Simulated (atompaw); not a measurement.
# A PAW (atompaw) potential for Mn, from input to tests

Aim: build the potential from the settings below, then test how well it stands in for the atom: scattering, ghost states and the plane-wave cutoff that it needs.

Method: atompaw 4.2.0.5, PBE, scalar-relativistic.

### Step 1. The atom and the settings

The settings as typed:

| Item | Value |
| --- | --- |
| element | manganese (Mn, Z = 25) |
| type | PAW |
| frozen core | [Ar] |
| valence charge | 7 |
| reference configuration | 3d5.5 4s1.5 4p0 |
| partial waves | 4s (bound): rc 2.40 bohr; 4s channel at 0.45 Ry: rc 2.65 bohr; 4p (bound, empty): rc 2.65 bohr; 4p channel at 2.9 Ry: rc 2.65 bohr; 3d (bound): rc 1.40 bohr; 3d channel at 0.55 Ry: rc 1.40 bohr |
| local potential | troulliermartins scheme with l = 3 at 0 Ry, radius 2.65 bohr |
| core correction | smooth core density matched at 1.75 bohr |
| augmentation charge | gaussian compensation charge, radius 1.95 bohr; PAW radius 2.65 bohr; waves and projectors: custom rrkj gramschmidtortho |

An earlier all-electron run gives the scale for the radii.

All-electron outer shells of the reference configuration (PBE, scalar-relativistic, ld1.x):

| shell | level (eV) | outermost node (bohr) | outermost maximum (bohr) |
| --- | --- | --- | --- |
| 3s | -83.54 | 0.34 | 0.74 |
| 3p | -52.34 | 0.31 | 0.75 |
| 3d | -4.89 | – | 0.77 |
| 4s | -4.58 | 1.06 | 2.57 |
| 4p | -1.13 | 1.17 | 3.60 |

### Step 2. Generating the potential

File Mn.input:

```
Mn 25
GGA-PBE scalarrelativistic loggrid 1500 logderivrange -2 5 176
4 4 3 0 0 0
4 0 1.5
4 1 0
3 2 5.5
0 0 0
c
c
c
v
c
c
v
v
2
2.65 1.95 2.65 1.75
y
0.45
n
y
2.9
n
y
0.55
n
custom rrkj gramschmidtortho gaussian
3 0 troulliermartins
2.40
2.65
2.65
2.65
1.40
1.40
PWSCFOUT
UPFDX 0.0125d0 UPFXMIN -7.d0 UPFZMESH 25.d0
END
```

Command:

```console
$ atompaw < Mn.input > Mn.log
```

The output, the file Mn (summary file):

```text
 Completed calculations for Mn (AE)

 Exchange-correlation type: GGA, Perdew-Burke-Ernzerhof

 Radial integration grid is logarithmic 
 r0 =   3.3078265E-04 h =   8.2695663E-03   n =      1500 rmax =   8.0000000E+01

 Scalar relativistic calculation

 AEatom converged in  43 iterations
   nz     =  25.00
   delta  =       6.666685103982E-17

 All Electron Orbital energies:         
  n  l      occupancy      energy
  1  0      2.0000000E+00 -4.7239288E+02
  2  0      2.0000000E+00 -5.4484999E+01
  3  0      2.0000000E+00 -6.1402950E+00
  4  0      1.5000000E+00 -3.3683270E-01
  2  1      6.0000000E+00 -4.6126056E+01
  3  1      6.0000000E+00 -3.8466643E+00
  4  1      0.0000000E+00 -8.2864691E-02
  3  2      5.5000000E+00 -3.5951338E-01

 Total energy
   Total                    :    -2316.62698266425377

 ---
 Completed calculations for Mn (SC)

 Exchange-correlation type: GGA, Perdew-Burke-Ernzerhof

 Radial integration grid is logarithmic 
 r0 =   3.3078265E-04 h =   8.2695663E-03   n =      1500 rmax =   8.0000000E+01

 Scalar relativistic calculation

 SCatom converged in   1 iterations
   nz     =  25.00
   delta  =       3.174620768645E-18

 Valence Electron Orbital energies:         
  n  l      occupancy      energy
   4  0      1.5000000E+00 -3.3683270E-01
   4  1      0.0000000E+00 -8.2864691E-02
   3  2      5.5000000E+00 -3.5951338E-01

 Total energy
   Total                    :    -2316.62698266426742
   Valence                  :     -123.78116432632241

 PAW parameters: 
       lmax =            2
         rc =    2.6507554975191696     
        irc =         1088
   rc_shape =    1.9519445345143527     
    rc_vloc =    2.6507554975191696     
    rc_core =    1.7529541984473285     
   Vloc: Norm-conserving Troullier-Martins with l= 3;e=   0.0000E+00
   Projector type: RRKJ pseudization + Gram-Schmidt ortho.
   Gaussian compensation charge shape with gausstol =   1.0000E-04

 Number of basis functions     6
 No.   n  nodes  l      Energy         Cp coeff         Occ
  1    4    3    0   -0.3368327E+00  0.1000000E+01  0.1500000E+01
  2  999    4    0    0.4500000E+00 -0.3631665E-02  0.0000000E+00
  3    4    2    1   -0.8286469E-01  0.1000000E+01  0.0000000E+00
  4  999    3    1    0.2900000E+01  0.1363213E+00  0.0000000E+00
  5    3    0    2   -0.3595134E+00  0.1000000E+01  0.5500000E+01
  6  999    1    2    0.5500000E+00 -0.6021460E-02  0.0000000E+00

 Eigenvalues of overlap operator (in the basis of projectors):
    1        2.31731567E-02
    2        5.27807995E-02
    3        1.36572461E+00
    4        5.73083541E+00
    5        7.60475178E+00
    6        1.31261046E+01

 Orbital leakage outside PAW augmentation regions
   orb  is_core?  %out_of_sphere
   1 0    T          -0.00
   2 0    T           0.00
   3 0    T           0.02
   4 0    F          62.50
   2 1    T           0.00
   3 1    T           0.11
   4 1    F          87.35
   3 2    F           6.71

 Summary of PAW energies
   Total valence energy     :   -123.78116656270663
   Smooth energy            :     43.54267963215315
   One center               :   -167.32384619485978
   Smooth kinetic           :     25.77876732043054
   Vloc energy              :      4.29848860924625
   Smooth exch-corr         :     -7.17398550254585
   One-center xc            :    -96.86835188712502
```

Run time: 5.3 s. Hardware: 1 thread, shared host.

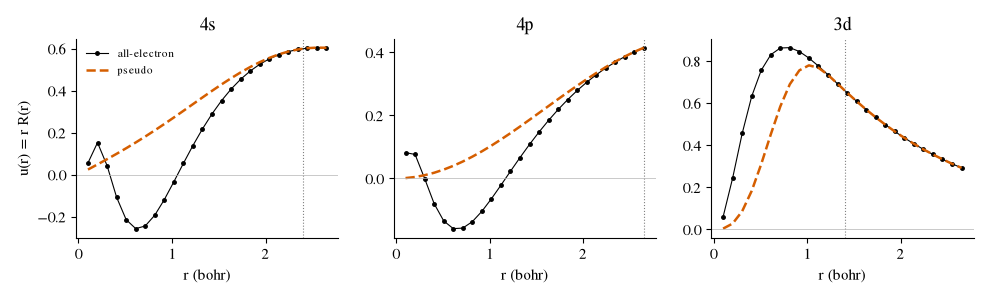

All-electron and pseudo partial waves (4s, 4p, 3d), with the matching radii dotted. The curves join 26 sampled radii, too few to resolve the innermost nodes.

### Step 3. Logarithmic derivatives

Taken from the files of the generation run. The phase is arctan(r·u′/u) with u = r·R, unwrapped, with energies in Ry. A pole is an energy at which the radial function vanishes at the test radius. The pseudo phase is shifted by a multiple of π to meet the all-electron one at the reference energy. Levels narrower than the energy grid can be missing from the poles. The last column is the largest difference on the grid between −1 and +1 Ry.

| channel | radius (bohr) | reference (Ry) | poles AE | poles PS | window around the reference with phases within 0.05 rad (Ry) | largest difference near zero (rad) |
| --- | --- | --- | --- | --- | --- | --- |
| s | 2.65 | -0.34 | 1.60 | 1.61 | below 3.6 | 0.000 |
| p | 2.65 | -0.08 | 2.54 | 2.54 | below 4.8 | 0.003 |
| d | 2.65 | -0.36 | -0.20, 4.16 | -0.20, 4.26 | the whole range | 0.000 |

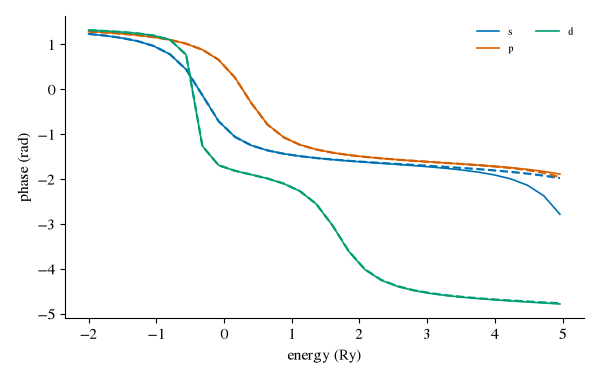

Phases by channel: all-electron solid, pseudo dashed.

### Step 4. Plane-wave convergence, by spherical Bessel functions

This step uses the generator's waves and projectors in a separate script. Basis: spherical Bessel functions vanishing at 20 bohr, q² up to the cutoff; potential fixed at the reference.

All-electron valence levels (Ry): 4s -0.3368, 4p -0.0829, 3d -0.3595. The lowest levels of each channel (Ry) by cutoff; the last column sums, over occupied levels, occupation times the distance from the level at 400 Ry. A positive value at high cutoff is not a bound level.

```
cutoff (Ry)      s #1     s #2     p #1     d #1    f #1  Σ f·Δε (mRy)
          8   -1.7459  -0.3366  -0.0828   0.0532  0.1085        2270.2
         18  -23.1778  -0.3368  -0.0828   0.0359  0.1085        2174.5
         30  -30.5536  -0.3368  -0.0828  -0.2208  0.1085         762.6
         50  -32.4183  -0.3368  -0.0828  -0.3579  0.1085           8.6
         70  -33.0418  -0.3368  -0.0828  -0.3589  0.1085           3.4
         90  -33.3465  -0.3368  -0.0828  -0.3594  0.1085           0.6
        110  -33.5141  -0.3368  -0.0828  -0.3594  0.1085           0.4
        400  -33.7538  -0.3368  -0.0828  -0.3595  0.1085           0.0
```

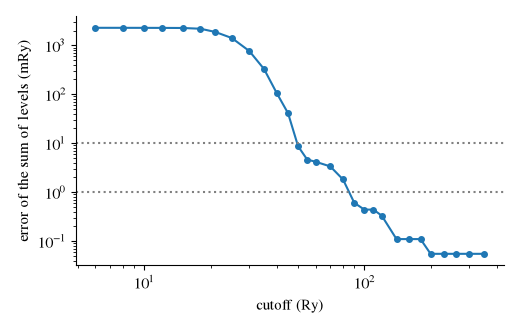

Occupation-weighted error of the valence levels against the cutoff; the dotted lines mark 10 and 1 mRy.

The sum stays within 10 mRy from 50 Ry and within 1 mRy from 90 Ry. The sum leaves out empty levels, which can need more. Ghost test: ghost state, bound below the all-electron valence or empty levels of the same l: s at -459.2 eV.

### Step 5. Results

```
                                                quantity                     value
               cutoffs for 10 and 1 mRy, occupied levels           50 Ry and 90 Ry
                                            bound ghosts           s at -459.24 eV
largest phase difference near zero energy, channels read                 0.003 rad
         lowest eigenvalue of the overlap (Bessel basis)                 0.020 (s)
        share of valence orbitals outside the PAW sphere  4s 62 %, 4p 87 %, 3d 7 %
                                                UPF file                   written
```

What this shows: A bound ghost (s) makes it unfit for use: electrons can fall into a state that the atom doesn't have. The potential is of middling hardness: the looser tolerance needs 50 Ry. The slowest occupied level is 3d: taken alone it needs 55 Ry to come within 1 mRy, against 6 Ry or less for 4s. Near zero energy the phases of the channels with partial waves agree within 0.003 rad. All of this concerns the isolated atom, not yet a solid.
